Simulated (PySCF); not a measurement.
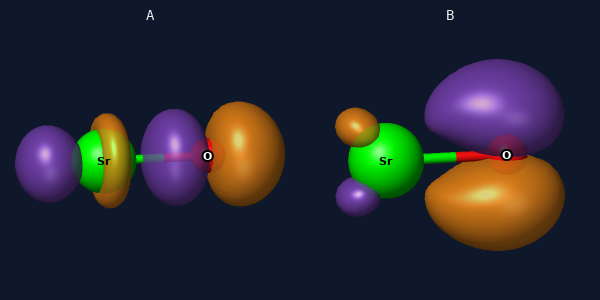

Figure 1: SrO. Two frontier orbitals, each drawn at the value that holds 80 % of its norm (orange and purple are the two phases), in no order; of a degenerate pair one member is drawn.

Core potentials replace the inner electrons of Sr.

Computed with PBE0/def2-TZVP, non-relativistic Hamiltonian with scalar-relativistic core potentials where named, at a bond length of 1.914 Å in PySCF 2.14.0.

**Name the orbitals and rank them from lowest to highest energy.**

Orbital B: π, occupied, −4.93 eV; mainly on O (85 %).
Orbital A: σ, occupied, −4.56 eV; mainly on O (75 %).
